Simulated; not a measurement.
# Na4Li2Hg: a trial structure relaxed, part 2 of 3

Where does Na4Li2Hg go from the start given, K2NiF4 type (I4/mmm, No. 139)?

DFT PBE, scalar-relativistic, plane waves, PAW. Earlier steps stand in the parts before.

## 3. Coarse relaxation

input.yaml: that of step 2 with these lines changed.

```diff
@@ -26 +26,6 @@
   eigenvalues: true
+relax:
+  adjacent_minimum: "off"
+  f_tol: 0.04
+  max_steps: 70
+  cell: { stress_tol: 0.4 }
```

Launch:

```bash
$ dft run input.yaml --threads 1 --pin off --max-ram 2560MiB --backend cpu --events-out ev --progress --plain --runs-dir out
```

Standard output:

```text
Warning: RAYON_NUM_THREADS=1 ignored (pool sized by the plan → 1); use --threads N
basis.fft_grid_basis auto: the FFT boxes are laid along the combinations [[1, 0, 1], [0, 1, 1], [0, 0, 1]] of the cell's own vectors, 4.258, 4.258 and 7.568 Å long. The dense box has 30×30×54 points. Along the cell's own vectors, as sized, it would have 54×54×54, 3.24 times as many. Of the 16 symmetry operations that the crystal satisfies within crystal.symmetry.tolerance (time reversal apart; of a slab, those that keep its plane) the dense box along the cell's own vectors carries 16, and the one as laid loses 12 of those. basis.fft_grid_basis: typed keeps the cell's own vectors: state it where this run's energies or levels are differenced outside the engine with another run's, or held beside a run that keeps those vectors.
Engine: dft, aarch64-unknown-linux-gnu
Pseudopotentials: kind: paw
Pseudopotential: Na, paw, valence charge 9, recommended cutoff 420 eV (normal), Na.paw
Pseudopotential: Li, paw, valence charge 3, recommended cutoff 420 eV (normal), Li.paw
Pseudopotential: Hg, paw, valence charge 20, recommended cutoff 420 eV (normal), Hg.paw
Functional definition: PBE
  parameter kappa = 0.804
  parameter beta = 0.06672455060314922
  exchange = pbe_x(kappa = kappa, mu = beta*pi^2/3)
  correlation = pbe_c(beta = beta)
Crystal: 7 atoms, lattice volume = 125.898 Å³
Basis set: ecut = 420 eV, 2471 PW (Γ), FFT grids on a1+a3, a2+a3, a3, exchange–correlation on 60×60×108 points (8 copies of the dense FFT grid, shifted against one another)
Bands: 38, of which v1, the nominal top of the filled ones, is band 31 counted from 1 (30 counted from 0)
Symmetry: 16 space group operations
Space group: I4/mmm (ITA 139), of the structure as read, at distance tolerance 5.0e-5 Å
k-points: 30 of 216
Non-local potential: Na, projectors of the file, l = 0: 3, l = 1: 2, l = 2: 1
Non-local potential: Li, projectors of the file, l = 0: 3, l = 1: 2, l = 2: 1
Non-local potential: Hg, projectors of the file, l = 0: 3, l = 1: 2, l = 2: 2, l = 3: 1
PAW form: soft (Blöchl's): semilocal exchange-correlation on the pseudo side does not see the compensation charge
PAW one-centre angular grid: Na, 110 points (default); XC on 64 Gauss nodes
PAW one-centre angular grid: Li, 110 points (default); XC on 64 Gauss nodes
PAW one-centre angular grid: Hg, 590 points (default); XC on 64 Gauss nodes
Initial density: superposition of atomic densities (neutral atoms: chi_scale 0, normalization atom), corrected by the library's trained network
Initial wavefunctions: pseudopotential atomic-orbital guess
Functional: x = pbe(κ = 0.804, μ = 0.2195149727645171), c = pbe(β = 0.06672455060314922)
SCF iter   1: F=—  HF=-20157.631148 eV  |F-HF|=—  |Δ(HF+E_count)|=         —  Δρ=1.82e-2  dr2=3.54e0  ethr=1.77e-3  ⟨swp⟩=7.8  Hψ=4559  notcnv=0
preconditioner: auto → Kerker (q_TF=auto, 2.424 Å⁻¹)  [metal: Δε(μ)=0.029 eV  Ē_g=8.457 eV  σ=0.100 eV  W_gap=0.16  n_scr=32 (ndim 8)  ℏωp=14.0 eV  f_vac=0.000  D(μ)=3.23/eV (n_scr^D=24)]
SCF iter   2: F=—  HF=-20157.273403 eV  |F-HF|=—  |Δ(HF+E_count)|=   3.58e-1  Δρ=1.22e-2  dr2=1.84e0  ethr=1.77e-3  ⟨swp⟩=1.9  Hψ=1483  notcnv=0  defer=49
SCF iter   3: F=—  HF=-20156.880544 eV  |F-HF|=—  |Δ(HF+E_count)|=   3.93e-1  Δρ=2.85e-3  dr2=6.80e-2  ethr=1.77e-3  ⟨swp⟩=2.9  Hψ=1396  notcnv=0  defer=50
SCF iter   4: F=—  HF=-20156.865963 eV  |F-HF|=—  |Δ(HF+E_count)|=   1.46e-2  Δρ=1.28e-3  dr2=3.59e-3  ethr=1.10e-4  ⟨swp⟩=1.6  Hψ=1431  notcnv=0  defer=51
SCF iter   5: F=—  HF=-20156.864921 eV  |F-HF|=—  |Δ(HF+E_count)|=   1.04e-3  Δρ=4.24e-4  dr2=4.43e-4  ethr=5.80e-6  ⟨swp⟩=2.0  Hψ=1444  notcnv=0  defer=51
SCF iter   6: F=—  HF=-20156.864765 eV  |F-HF|=—  |Δ(HF+E_count)|=   1.56e-4  Δρ=1.15e-4  dr2=2.34e-5  ethr=7.15e-7  ⟨swp⟩=2.0  Hψ=1733  notcnv=0  defer=51
SCF iter   7: F=—  HF=-20156.864727 eV  |F-HF|=—  |Δ(HF+E_count)|=   3.81e-5  Δρ=5.13e-5  dr2=4.56e-6  ethr=3.78e-8  ⟨swp⟩=2.0  Hψ=1977  notcnv=0  defer=51
SCF iter   8: F=—  HF=-20156.864726 eV  |F-HF|=—  |Δ(HF+E_count)|=   1.50e-6  Δρ=1.64e-5  dr2=3.42e-7  ethr=7.35e-9  ⟨swp⟩=2.0  Hψ=1837  notcnv=0  defer=51
SCF iter   9: F=-20156.864726 eV  HF=-20156.864726 eV  |F-HF|=5.18e-8  |Δ(HF+E_count)|=   1.14e-7  Δρ=6.81e-6  dr2=7.18e-8  ethr=1.61e-10  ⟨swp⟩=10.2  Hψ=4836  notcnv=0
SCF 1 converged in 9 iterations: F = -20156.864726 eV  dr2 = 7.18e-8
relax step   1: F+E_penalty+E_count = -20156.86472564 eV  Δ(F+E_penalty+E_count) = +0.000e0 eV  max|allowed force component| = 6.802e0 eV/Å  Δτ_max = 0.0000 Å  P = +41.846 GPa  Ω = 125.898 Å³  (9 SCF iters, dr2 threshold 1.00e-7 eV, accepted)
Crystal: 7 atoms, lattice volume = 142.880 Å³
Basis set: ecut = 420 eV, 2791 PW (Γ), FFT grids on a1+a3, a2+a3, a3, exchange–correlation on 60×60×108 points (8 copies of the dense FFT grid, shifted against one another)
Initial density: handed on by an earlier stage of this run
Initial wavefunctions: those handed on with the density
iter 1 solved again at ethr=1.19e-4 eV; its pass at ethr=3.10e-3 eV (dr2=7.35e-2 eV) is discarded
SCF iter   1: F=—  HF=-20161.668632 eV  |F-HF|=—  |Δ(HF+E_count)|=         —  Δρ=7.64e-3  dr2=7.54e-2  ethr=1.19e-4  ⟨swp⟩=1.2  Hψ=5471  notcnv=0
preconditioner: auto → Kerker (q_TF=auto, 2.374 Å⁻¹)  [metal: Δε(μ)=0.083 eV  Ē_g=8.824 eV  σ=0.100 eV  W_gap=0.44  n_scr=32 (ndim 8)  ℏωp=13.2 eV  f_vac=0.000  D(μ)=2.29/eV (n_scr^D=10)]
SCF iter   2: F=—  HF=-20161.655304 eV  |F-HF|=—  |Δ(HF+E_count)|=   1.33e-2  Δρ=4.52e-3  dr2=3.49e-2  ethr=1.19e-4  ⟨swp⟩=1.0  Hψ=1140  notcnv=0
SCF iter   3: F=—  HF=-20161.645864 eV  |F-HF|=—  |Δ(HF+E_count)|=   9.44e-3  Δρ=8.47e-4  dr2=2.13e-3  ethr=5.63e-5  ⟨swp⟩=2.6  Hψ=1569  notcnv=0
SCF iter   4: F=—  HF=-20161.645160 eV  |F-HF|=—  |Δ(HF+E_count)|=   7.04e-4  Δρ=3.72e-4  dr2=3.81e-4  ethr=3.43e-6  ⟨swp⟩=2.0  Hψ=1414  notcnv=0
SCF iter   5: F=—  HF=-20161.645205 eV  |F-HF|=—  |Δ(HF+E_count)|=   4.51e-5  Δρ=9.81e-5  dr2=4.78e-5  ethr=6.15e-7  ⟨swp⟩=2.1  Hψ=1864  notcnv=0
SCF iter   6: F=—  HF=-20161.645195 eV  |F-HF|=—  |Δ(HF+E_count)|=   1.02e-5  Δρ=3.14e-5  dr2=5.32e-6  ethr=7.71e-8  ⟨swp⟩=2.0  Hψ=1206  notcnv=0
SCF iter   7: F=-20161.645194 eV  HF=-20161.645194 eV  |F-HF|=1.12e-7  |Δ(HF+E_count)|=   1.04e-6  Δρ=9.77e-6  dr2=1.99e-7  ethr=1.13e-9  ⟨swp⟩=4.2  Hψ=4565  notcnv=0
SCF 2 converged in 7 iterations: F = -20161.645194 eV  dr2 = 1.99e-7
relax step   2: F+E_penalty+E_count = -20161.64519370 eV  Δ(F+E_penalty+E_count) = -4.780e0 eV  max|allowed force component| = 3.160e0 eV/Å  Δτ_max = 0.1398 Å  P = +24.180 GPa  Ω = 142.880 Å³  energy of the carried Pulay correction = -2.067e-3 eV  (7 SCF iters, dr2 threshold 7.00e-7 eV, accepted)
Crystal: 7 atoms, lattice volume = 161.641 Å³
Basis set: ecut = 420 eV, 3137 PW (Γ), FFT grids on a1+a3, a2+a3, a3, exchange–correlation on 60×60×108 points (8 copies of the dense FFT grid, shifted against one another)
iter 1 solved again at ethr=2.23e-4 eV; its pass at ethr=3.10e-3 eV (dr2=1.38e-1 eV) is discarded
SCF iter   1: F=—  HF=-20164.316616 eV  |F-HF|=—  |Δ(HF+E_count)|=         —  Δρ=5.71e-3  dr2=1.44e-1  ethr=2.23e-4  ⟨swp⟩=1.0  Hψ=5459  notcnv=0
preconditioner: auto → Kerker (q_TF=auto, 2.326 Å⁻¹)  [metal: Δε(μ)=0.080 eV  Ē_g=8.430 eV  σ=0.100 eV  W_gap=0.43  n_scr=32 (ndim 8)  ℏωp=12.4 eV  f_vac=0.000  D(μ)=2.31/eV (n_scr^D=10)]
SCF iter   2: F=—  HF=-20164.291663 eV  |F-HF|=—  |Δ(HF+E_count)|=   2.50e-2  Δρ=3.44e-3  dr2=6.01e-2  ethr=2.23e-4  ⟨swp⟩=1.1  Hψ=1143  notcnv=0
preconditioner: auto → Resta (q_TF=auto, 2.326 Å⁻¹)  ε∞=3.2  [insulator: Δε(μ)=0.105 eV  Ē_g=8.321 eV  σ=0.100 eV  W_gap=0.54  n_scr=32 (ndim 8)  ℏωp=12.4 eV  f_vac=0.000  D(μ)=2.35/eV (n_scr^D=10)  ε∞_Penn≈3.2]
SCF iter   3: F=—  HF=-20164.277032 eV  |F-HF|=—  |Δ(HF+E_count)|=   1.46e-2  Δρ=5.74e-4  dr2=6.61e-4  ethr=9.69e-5  ⟨swp⟩=2.0  Hψ=1463  notcnv=0  defer=1
SCF iter   4: F=—  HF=-20164.277054 eV  |F-HF|=—  |Δ(HF+E_count)|=   2.17e-5  Δρ=1.76e-4  dr2=1.20e-4  ethr=1.07e-6  ⟨swp⟩=2.1  Hψ=1956  notcnv=0  defer=1
SCF iter   5: F=—  HF=-20164.277021 eV  |F-HF|=—  |Δ(HF+E_count)|=   3.32e-5  Δρ=6.06e-5  dr2=7.05e-6  ethr=1.93e-7  ⟨swp⟩=2.0  Hψ=1660  notcnv=0  defer=1
SCF iter   6: F=-20164.277019 eV  HF=-20164.277019 eV  |F-HF|=1.78e-7  |Δ(HF+E_count)|=   1.81e-6  Δρ=1.23e-5  dr2=2.70e-7  ethr=1.13e-9  ⟨swp⟩=8.8  Hψ=5181  notcnv=0
SCF 3 converged in 6 iterations: F = -20164.277019 eV  dr2 = 2.70e-7
relax step   3: F+E_penalty+E_count = -20164.27701891 eV  Δ(F+E_penalty+E_count) = -2.632e0 eV  max|allowed force component| = 1.616e0 eV/Å  Δτ_max = 0.0834 Å  P = +14.082 GPa  Ω = 161.641 Å³  energy of the carried Pulay correction = -4.068e-3 eV  (6 SCF iters, dr2 threshold 7.00e-7 eV, accepted)
[... from here on, the SCF cycles and remarks between the steps are left out ...]
relax step   4: F+E_penalty+E_count = -20165.83430431 eV  Δ(F+E_penalty+E_count) = -1.557e0 eV  max|allowed force component| = 7.481e-1 eV/Å  Δτ_max = 0.0730 Å  P = +7.362 GPa  Ω = 181.873 Å³  energy of the carried Pulay correction = -5.959e-3 eV  (7 SCF iters, dr2 threshold 7.00e-7 eV, accepted)
relax step   5: F+E_penalty+E_count = -20166.60986129 eV  Δ(F+E_penalty+E_count) = -7.756e-1 eV  max|allowed force component| = 2.946e-1 eV/Å  Δτ_max = 0.1144 Å  P = +2.136 GPa  Ω = 203.500 Å³  energy of the carried Pulay correction = -7.730e-3 eV  (8 SCF iters, dr2 threshold 7.00e-7 eV, accepted)
relax step   6: F+E_penalty+E_count = -20166.76314138 eV  Δ(F+E_penalty+E_count) = -1.533e-1 eV  max|allowed force component| = 1.070e-1 eV/Å  Δτ_max = 0.1654 Å  P = -0.257 GPa  Ω = 213.162 Å³  energy of the carried Pulay correction = -8.451e-3 eV  (7 SCF iters, dr2 threshold 7.00e-7 eV, accepted)
relax step   7: F+E_penalty+E_count = -20166.78464872 eV  Δ(F+E_penalty+E_count) = -2.151e-2 eV  max|allowed force component| = 4.936e-2 eV/Å  Δτ_max = 0.0955 Å  P = -0.220 GPa  Ω = 211.960 Å³  energy of the carried Pulay correction = -8.363e-3 eV  (7 SCF iters, dr2 threshold 7.00e-7 eV, accepted)
relax step   8: F+E_penalty+E_count = -20166.78668889 eV  Δ(F+E_penalty+E_count) = -2.040e-3 eV  max|allowed force component| = 4.676e-2 eV/Å  Δτ_max = 0.0386 Å  P = +0.076 GPa  Ω = 210.744 Å³  energy of the carried Pulay correction = -8.274e-3 eV  (6 SCF iters, dr2 threshold 1.52e-7 eV, accepted)
relax step   9: F+E_penalty+E_count = -20166.78839744 eV  Δ(F+E_penalty+E_count) = -1.709e-3 eV  max|allowed force component| = 5.843e-3 eV/Å  Δτ_max = 0.0133 Å  P = -0.023 GPa  Ω = 210.969 Å³  energy of the carried Pulay correction = -8.291e-3 eV  (6 SCF iters, dr2 threshold 1.37e-7 eV, accepted)
relax step  10: F+E_penalty+E_count = -20167.23146334 eV  Δ(F+E_penalty+E_count) = -4.431e-1 eV  max|allowed force component| = 8.403e-3 eV/Å  Δτ_max = 0.0000 Å  P = +3.141 GPa  Ω = 210.969 Å³  stress off target by 3.88e0 GPa  SCF on the basis re-selected at this cell (its energy is not comparable with the rows above)  (9 SCF iters)
relax step  11: F+E_penalty+E_count = -20167.45740479 eV  Δ(F+E_penalty+E_count) = -2.259e-1 eV  max|allowed force component| = 3.357e-2 eV/Å  Δτ_max = 0.0447 Å  P = +2.093 GPa  Ω = 223.505 Å³  energy of the carried Pulay correction = -8.941e-4 eV  (7 SCF iters, dr2 threshold 7.00e-7 eV, accepted)
relax step  12: F+E_penalty+E_count = -20167.66523135 eV  Δ(F+E_penalty+E_count) = -2.078e-1 eV  max|allowed force component| = 3.408e-2 eV/Å  Δτ_max = 0.0331 Å  P = +0.735 GPa  Ω = 245.964 Å³  energy of the carried Pulay correction = -3.404e-3 eV  (8 SCF iters, dr2 threshold 7.00e-7 eV, accepted)
relax step  13: F+E_penalty+E_count = -20167.70867438 eV  Δ(F+E_penalty+E_count) = -4.344e-2 eV  max|allowed force component| = 1.017e-2 eV/Å  Δτ_max = 0.0561 Å  P = +0.107 GPa  Ω = 259.860 Å³  energy of the carried Pulay correction = -4.809e-3 eV  (7 SCF iters, dr2 threshold 7.00e-7 eV, accepted)
Basis set: ecut = 420 eV, 5091 PW (Γ), FFT grids on a1+a3, a2+a3, a3, exchange–correlation on 80×80×128 points (8 copies of the dense FFT grid, shifted against one another)
iter 1 solved again at ethr=2.40e-6 eV; its pass at ethr=3.10e-3 eV (dr2=1.49e-3 eV) is discarded
SCF iter   1: F=—  HF=-20167.691345 eV  |F-HF|=—  |Δ(HF+E_count)|=         —  Δρ=6.44e-4  dr2=1.88e-4  ethr=2.40e-6  ⟨swp⟩=2.1  Hψ=6645  notcnv=0
preconditioner: auto → Kerker (q_TF=auto, 2.149 Å⁻¹)  [metal: Δε(μ)=0.031 eV  Ē_g=6.707 eV  σ=0.100 eV  W_gap=0.17  n_scr=32 (ndim 8)  ℏωp=9.8 eV  f_vac=0.002  D(μ)=3.66/eV (n_scr^D=16)]
SCF iter   2: F=—  HF=-20167.710748 eV  |F-HF|=—  |Δ(HF+E_count)|=   1.94e-2  Δρ=3.21e-4  dr2=8.21e-6  ethr=3.03e-7  ⟨swp⟩=3.0  Hψ=1752  notcnv=0
SCF iter   3: F=—  HF=-20167.714696 eV  |F-HF|=—  |Δ(HF+E_count)|=   3.95e-3  Δρ=1.16e-4  dr2=6.15e-6  ethr=1.32e-8  ⟨swp⟩=2.0  Hψ=1839  notcnv=0
SCF iter   4: F=—  HF=-20167.715110 eV  |F-HF|=—  |Δ(HF+E_count)|=   4.13e-4  Δρ=5.08e-5  dr2=3.97e-6  ethr=9.92e-9  ⟨swp⟩=2.0  Hψ=1832  notcnv=0
SCF iter   5: F=—  HF=-20167.715264 eV  |F-HF|=—  |Δ(HF+E_count)|=   1.54e-4  Δρ=1.32e-5  dr2=1.65e-6  ethr=6.40e-9  ⟨swp⟩=2.0  Hψ=1232  notcnv=0
SCF iter   6: F=—  HF=-20167.715268 eV  |F-HF|=—  |Δ(HF+E_count)|=   4.03e-6  Δρ=4.60e-6  dr2=4.48e-7  ethr=2.66e-9  ⟨swp⟩=1.6  Hψ=1167  notcnv=0
SCF iter   7: F=—  HF=-20167.715268 eV  |F-HF|=—  |Δ(HF+E_count)|=   6.54e-8  Δρ=2.67e-6  dr2=1.74e-7  ethr=7.22e-10  ⟨swp⟩=1.0  Hψ=1140  notcnv=0
SCF iter   8: F=-20167.715268 eV  HF=-20167.715268 eV  |F-HF|=3.86e-10  |Δ(HF+E_count)|=   1.93e-8  Δρ=6.54e-7  dr2=1.60e-9  ethr=7.23e-12  ⟨swp⟩=4.3  Hψ=4491  notcnv=0
SCF 14 converged in 8 iterations: F = -20167.715268 eV  dr2 = 1.60e-9
relax step  14: F+E_penalty+E_count = -20167.71526824 eV  Δ(F+E_penalty+E_count) = -6.594e-3 eV  max|allowed force component| = 1.010e-2 eV/Å  Δτ_max = 0.0000 Å  P = +0.164 GPa  Ω = 259.860 Å³  stress off target by 2.89e-1 GPa  SCF on the basis re-selected at this cell (its energy is not comparable with the rows above)  (8 SCF iters)
basis re-selected at this cell: Δ(F+E_penalty+E_count) = -6.594e-3 eV, ΔP = +0.056 GPa vs the last step (what re-selecting the basis moved, of the pressure what is left beyond the Pulay correction that the steps carried, after the strain that the cell walked since its last selection, with what the two solves' SCF thresholds leave and, on support functions, any second-order correction that the steps lacked; it is no measure of the basis error at this ecutwfc). The dense FFT grid was sized anew with the basis: this SCF ran on 40×40×64 points, the steps before it on 36×36×60, so part of this shift can come from that change (see relax.cell in the input reference). This SCF's stress stands 2.89e-1 GPa from its target on what of the cell is left free (relax.cell.stress_tol is 4.00e-1 GPa) and its largest allowed force component is 1.01e-2 eV/Å (relax.f_tol is 4.00e-2 eV/Å): within both
SCF converged after 8 iterations
Free energy (F): -20167.715268 eV
Harris-Foulkes:  -20167.715268 eV  (|F-HF|=3.86e-10)
Internal energy: -20167.696934 eV  (E = F + TS)
E sigma→0 (E₀):  -20167.706101 eV
Entropy (-TS):   -0.018334 eV (-2.619 meV/atom)
Fermi energy:    1.998840 eV
--- Per-component energies (eV) ---
  E_band       = -1785.069789
  E_kinetic    = 1127.222258
  E_local      = -11755.715278  (includes V_loc(G=0)·N_el)
  E_nonlocal   = 464.857601
  E_hartree    = 4745.530551
  E_xc         = -393.789275
  E_vxc        = -485.006889  (∫ρ·V_xc dr)
  E_paw        = -11039.157116  (= ΣΔE_a)
  E_vpaw       = -627.489214  (= ΣTr[D̂ρ^β])
  E_aug_tail   = 0.000830  (compensation charges beyond the density's cutoff)
  E_ewald      = -3316.646504
  E_smearing   = -0.018334  (= −TS)
  E_closure    = -0.000000  (closes the sum)
  Σ components = -20167.715268   (vs F -20167.715268, Δ=0.00e0)
--- Forces (eV/Å), atoms counted from 1 ---
  atom   1  Na     0.00000000     0.00000000     0.00000000
  atom   2  Na     0.00000000     0.00000000     0.00000000
  atom   3  Na     0.00000000     0.00000000    -0.00282777
  atom   4  Na    -0.00000000    -0.00000000     0.00282777
  atom   5  Li     0.00000000     0.00000000    -0.01010481
  atom   6  Li     0.00000000     0.00000000     0.01010481
  atom   7  Hg    -0.00000000     0.00000000     0.00000000
  max |Σ_I F_I| component: 3.47e-18 eV/Å
--- Stress (GPa, compression-positive) ---
        0.289346       0.000000       0.000000
        0.000000       0.289346       0.000000
        0.000000      -0.000000      -0.087402
  P = ⅓ Tr σ = 0.1638 GPa (1.638 kbar)
--- Band table (eV; the first three rows and the last of 30) ---
  k-point 0: bands = ["-113.3896", "-61.8255", "-61.8255", "-61.8038", "-51.0939", "-51.0938", "-50.5203", "-50.5199", "-45.7895", "-45.7882", "-23.0188", "-23.0177", "-23.0095", "-23.0095", "-23.0078", "-23.0078", "-22.4576", "-22.4576", "-22.4493", "-22.4475", "-22.4415", "-22.4415", "-5.3658", "-5.2951", "-5.2423", "-5.2091", "-5.2091", "-3.2315", "0.5620", "1.0919", "2.0238", "2.4888", "2.4888", "3.9939", "4.1523", "4.1523", "5.0830", "5.1005"]
  k-point 1: bands = ["-113.3896", "-61.8255", "-61.8255", "-61.8038", "-51.0939", "-51.0938", "-50.5202", "-50.5199", "-45.7895", "-45.7882", "-23.0188", "-23.0177", "-23.0095", "-23.0090", "-23.0083", "-23.0078", "-22.4594", "-22.4564", "-22.4491", "-22.4477", "-22.4436", "-22.4409", "-5.3494", "-5.2873", "-5.2440", "-5.2096", "-5.2096", "-3.0922", "0.5392", "1.3153", "1.5429", "1.9569", "2.9365", "3.3241", "3.7433", "4.5050", "5.4726", "5.9498"]
  k-point 2: bands = ["-113.3896", "-61.8255", "-61.8255", "-61.8038", "-51.0938", "-51.0938", "-50.5201", "-50.5200", "-45.7895", "-45.7882", "-23.0186", "-23.0179", "-23.0097", "-23.0092", "-23.0082", "-23.0078", "-22.4637", "-22.4547", "-22.4487", "-22.4482", "-22.4471", "-22.4389", "-5.3156", "-5.2732", "-5.2485", "-5.2106", "-5.2105", "-2.7828", "0.4710", "1.2847", "1.8727", "2.0050", "2.3517", "2.5234", "2.6265", "4.7726", "4.8981", "5.7506"]
  k-point 29: bands = ["-113.3896", "-61.8255", "-61.8255", "-61.8038", "-51.0939", "-51.0938", "-50.5203", "-50.5199", "-45.7895", "-45.7882", "-23.0182", "-23.0182", "-23.0094", "-23.0094", "-23.0078", "-23.0078", "-22.4576", "-22.4576", "-22.4493", "-22.4475", "-22.4415", "-22.4415", "-5.3658", "-5.2948", "-5.2423", "-5.2091", "-5.2091", "-3.1975", "-0.1119", "1.5747", "2.3751", "2.3751", "3.3592", "3.5909", "4.5441", "5.1112", "5.1112", "5.2790"]
--- Relaxed structure (12 steps of the walk, 12 accepted, 2 SCFs on fresh bases) ---
  F+E_penalty+E_count = -20167.71526824 eV   max|allowed force component| = 1.010e-2 eV/Å   (the final SCF, on the basis selected at the relaxed cell)
  cell:  # Å, volume = 259.8596 Å³
    - [-2.8431682881378855, 2.8431682881378855, 8.036623817090796]
    - [2.8431682881378855, -2.8431682881378855, 8.036623817090796]
    - [2.8431682881378855, 2.8431682881378855, -8.036623817090796]
  atoms:
    - { symbol: Na, position: [0.5, 8.030198257390451e-19, 0.5] }
    - { symbol: Na, position: [8.030198257390463e-19, 0.5, 0.5] }
    - { symbol: Na, position: [0.1890127832533477, 0.1890127832533477, -1.6148210071909057e-33] }
    - { symbol: Na, position: [0.8109872167466522, 0.8109872167466522, 7.508842950820219e-34] }
    - { symbol: Li, position: [0.398317711669678, 0.398317711669678, 6.482995134244284e-33] }
    - { symbol: Li, position: [0.6016822883303219, 0.6016822883303219, 7.95536881584486e-33] }
    - { symbol: Hg, position: [8.030198257390467e-19, 8.03019825739042e-19, -4.7094633144559884e-33] }
```

It took 2.9 min on 1 thread of Arm Neoverse V1, shared host; peak memory 0.57 GiB.

Step by step:

```csv
step,energy from step 1 (eV/cell),largest force component (eV/Å),pressure (GPa),volume (Å³)
1,0.0000,6.8022,41.85,125.90
2,-4.7805,3.1599,24.18,142.88
3,-7.4123,1.6155,14.08,161.64
4,-8.9696,0.7481,7.36,181.87
5,-9.7451,0.2946,2.14,203.50
6,-9.8984,0.1070,-0.26,213.16
7,-9.9199,0.0494,-0.22,211.96
8,-9.9220,0.0468,0.08,210.74
9,-9.9237,0.0058,-0.02,210.97
10,-10.3667,0.0084,3.14,210.97
11,-10.5927,0.0336,2.09,223.51
12,-10.8005,0.0341,0.73,245.96
13,-10.8439,0.0102,0.11,259.86
14,-10.8505,0.0101,0.16,259.86
```

Step 1 is the start. Steps 10, 14 each repeat the geometry before them on a plane-wave basis chosen anew, so the energy can jump there without any move.

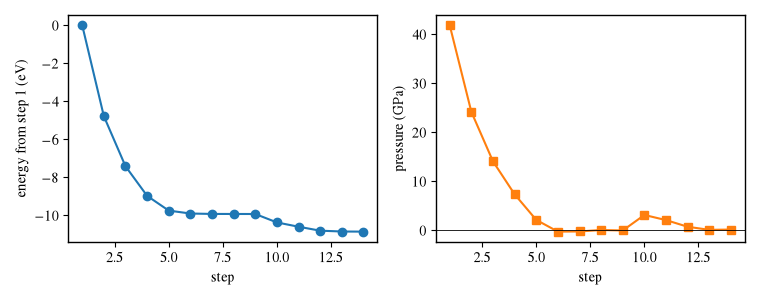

Energy and pressure along the relaxation.

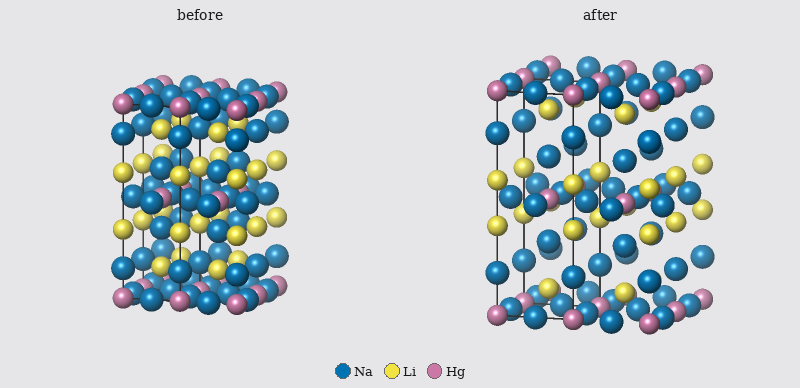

The structure before (left) and after (right) the relaxation, drawn at the same scale.

Lengths and angles in the start's conventional setting:

|  | before | after | change |
| --- | --- | --- | --- |
| a (Å) | 4.258 | 5.686 | +33.5 % |
| b (Å) | 4.258 | 5.686 | +33.5 % |
| c (Å) | 13.887 | 16.073 | +15.7 % |
| volume (Å³/atom) | 17.99 | 37.12 | +106.4 % |
| shortest distance (Å) | 2.129 | 2.843 | +33.5 % |
| space group (0.01 Å) | I4/mmm | I4/mmm | same |

Forces and stress were held to the start's 16 operations: a distortion of lower symmetry was not tested.

(Part 2 of 3 ends here.)
